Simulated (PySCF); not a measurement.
```xyz
12
charge 0, multiplicity 1
C    -1.4213    0.1423    0.9079
C    -0.3500   -0.6214    1.0994
C     0.6271   -0.9217   -0.1165
B     1.8311    0.0896   -0.2061
O     3.1720   -0.2271   -0.1572
Br    1.5364    1.9046   -0.2329
H    -1.7918    0.6594    0.0626
H    -2.0685    0.3408    1.8098
H    -0.0502   -0.9036    2.1705
H     0.1493   -0.6579   -1.1466
H     1.1582   -1.8986    0.1129
H     3.6108    0.4128   -0.6800
```

Geometry: a frame of a GFN2-xTB molecular-dynamics simulation, not a minimum.

Describe the molecule in this file.

Formula C₃H₆BBrO. As SMILES it reads `C=CCB(O)Br`. It has no ring. Among its groups: alkene. Coordination, clear cases only: 2 C trigonal planar; 1 B trigonal planar; 1 O bent.

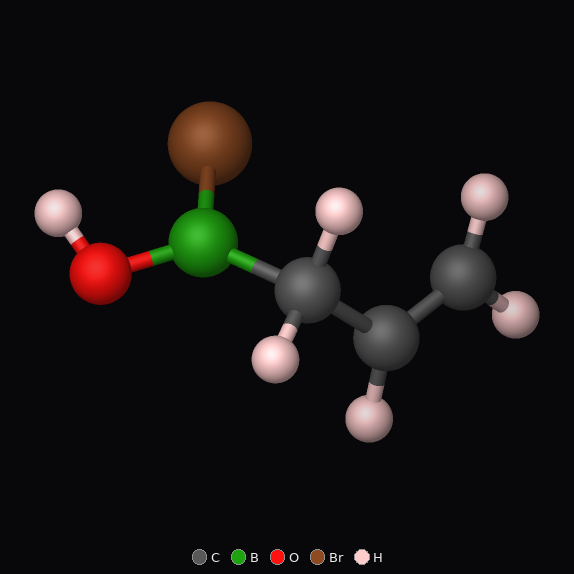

The PBE0/pcSseg-1 NMR shielding run behind this (12 atoms in its input) took 46 s of wall time on one thread (processor not recorded).
